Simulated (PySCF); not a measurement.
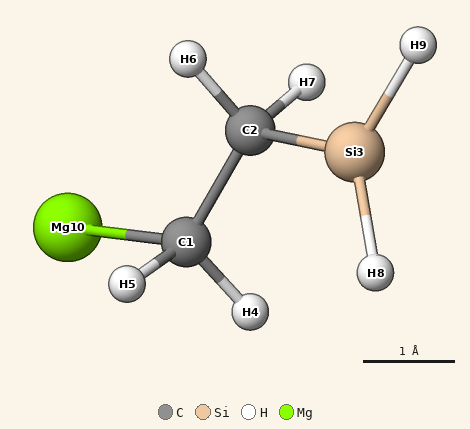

Figure 1. The input geometry (ball-and-stick view, seen at a tilt; atoms are numbered from 1 in the order of the input). Sticks mark near contacts. Bond lengths as drawn: C–C 1.53 Å, C–H 1.10 to 1.11 Å, C–Mg 2.14 Å, C–Si 1.86 Å and H–Si 1.48 Å.

# NMR shielding calculation, with input and output: C2H6MgSi (charge +2)

C2H6MgSi, charge +2, computed with GIAO PBE0/pcSseg-1 NMR shielding, non-relativistic, gas phase (PySCF 2.14.0).

The geometry comes from this level: PBE0-D3(BJ)/def2-SVP. Figures and captions count atoms from 1; the log counts them from 0 in places.

### Output
```
coarse grid: 9144 points
cycle   1  E = -568.2365501860  dE =  7.363e-01  |g| = 3.925e-01  |ddm| = 2.959e+00
cycle   2  E = -568.1989752521  dE =  3.757e-02  |g| = 5.373e-01  |ddm| = 1.226e+00
cycle   3  E = -568.2829572419  dE = -8.398e-02  |g| = 1.028e-01  |ddm| = 7.245e-01
cycle   4  E = -568.2861652547  dE = -3.208e-03  |g| = 1.732e-02  |ddm| = 1.496e-01
cycle   5  E = -568.2862153163  dE = -5.006e-05  |g| = 6.935e-03  |ddm| = 2.156e-02
cycle   6  E = -568.2862263561  dE = -1.104e-05  |g| = 2.225e-03  |ddm| = 8.017e-03
cycle   7  E = -568.2862275570  dE = -1.201e-06  |g| = 3.518e-04  |ddm| = 1.737e-03
final grid: 78104 points
cycle   8  E = -568.3115009461  dE = -9.108e-06  |g| = 5.381e-03  |ddm| = 1.104e-02
cycle   9  E = -568.3114887952  dE =  1.215e-05  |g| = 8.243e-03  |ddm| = 1.341e-02
cycle  10  E = -568.3115082006  dE = -1.941e-05  |g| = 6.814e-04  |ddm| = 9.393e-03
cycle  11  E = -568.3115083177  dE = -1.170e-07  |g| = 2.004e-04  |ddm| = 8.624e-04
cycle  12  E = -568.3115083275  dE = -9.829e-09  |g| = 2.744e-05  |ddm| = 1.692e-04
cycle  13  E = -568.3115083276  dE = -1.430e-10  |g| = 5.705e-06  |ddm| = 2.265e-05
```

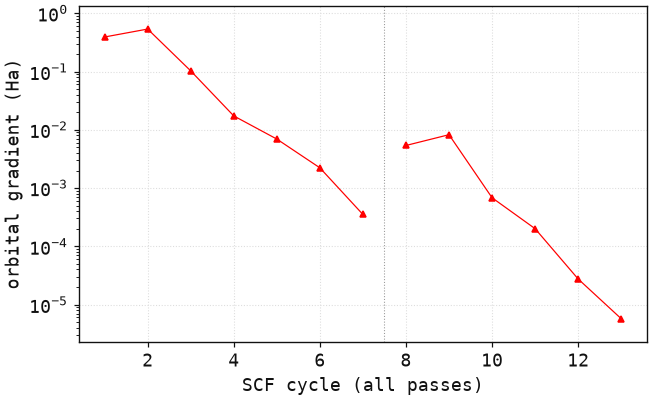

Figure 2. Convergence of the self-consistent field: orbital gradient against the SCF cycle. The dotted line marks the change from a coarse to the final integration grid. The first 7 cycles use a coarse grid, the final grid takes over at cycle 8, and the field converges after 13 cycles in all.

```
converged SCF energy = -568.3115083276

GIAO shielding tensors (ppm)
atom      isotropic    diamagn.    paramagn.     s11        s22        s33       span
  0 C      169.930     248.190     -78.261    147.456    176.888    185.446     37.990
  1 C      147.353     253.493    -106.140    107.260    161.893    172.906     65.645
  2 Si     -38.036     877.036    -915.072   -331.223   -100.518    317.634    648.857
  3 H       28.587      28.180       0.407     23.850     27.056     34.855     11.005
  4 H       28.587      28.300       0.287     23.897     27.031     34.834     10.937
  5 H       27.968      28.575      -0.606     23.023     27.403     33.478     10.454
  6 H       27.985      28.249      -0.264     22.964     27.460     33.530     10.567
  7 H       22.608      25.588      -2.980     20.225     21.971     25.630      5.405
  8 H       22.509      25.170      -2.661     20.389     21.425     25.715      5.326
  9 Mg     640.251     703.487     -63.236    604.262    613.420    703.070     98.808
```

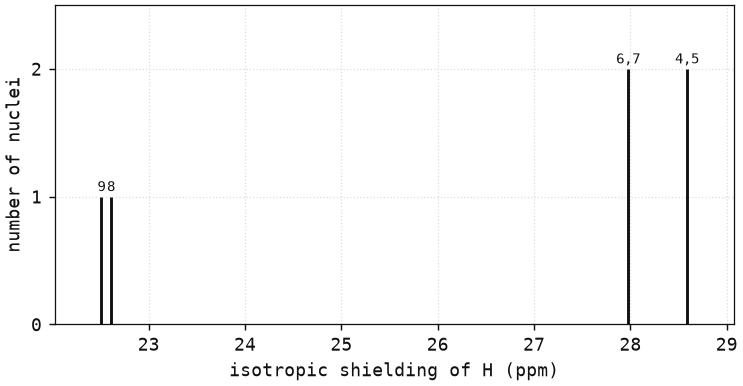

Figure 3. Isotropic shieldings of the hydrogen nuclei in this fixed geometry, labelled by atom number; shielding grows to the right, so chemical shift grows to the left. The least shielded is H9 (22.5 ppm), the most shielded H5 (28.6 ppm).

This output came from the following input.

### Input
```
{"job": {"kind": "nmr", "xc": "PBE0", "basis": "pcSseg-1", "pop": false}, "charge": 2, "multiplicity": 1}
C      1.341678    -0.598191    -0.225891
C      0.063889    -0.346680     0.568109
Si    -1.351031     0.462922    -0.322264
H      1.166654    -1.235827    -1.109201
H      1.796304     0.341270    -0.583940
H      0.209162     0.300707     1.459530
H     -0.395535    -1.262381     0.997969
H     -1.251865     0.856244    -1.748216
H     -2.604576     0.715049     0.427728
Mg     3.008548    -1.565855     0.692875
```

The first line tells a small driver script what to run in PySCF; the rest is the geometry in Å.

Launched with:
```bash
OMP_NUM_THREADS=1 python <driver script> task.json out
```

### Key numbers

| quantity | value |
| --- | --- |
| outcome | converged |
| total energy | −568.311508 hartree |
| HOMO | −16.22 eV |
| LUMO | −11.82 eV |
| isotropic shielding, C | 147.4 to 169.9 ppm |
| isotropic shielding, Si | −38.0 ppm |
| isotropic shielding, H | 22.5 to 28.6 ppm |
| isotropic shielding, Mg | 640.3 ppm |
| hardware | 1 CPU thread, shared host |
| wall time | 4.4 s |
| peak memory | 0.54 GiB |

Hardware used: one thread of Arm Neoverse V2. The machine was shared with other jobs.
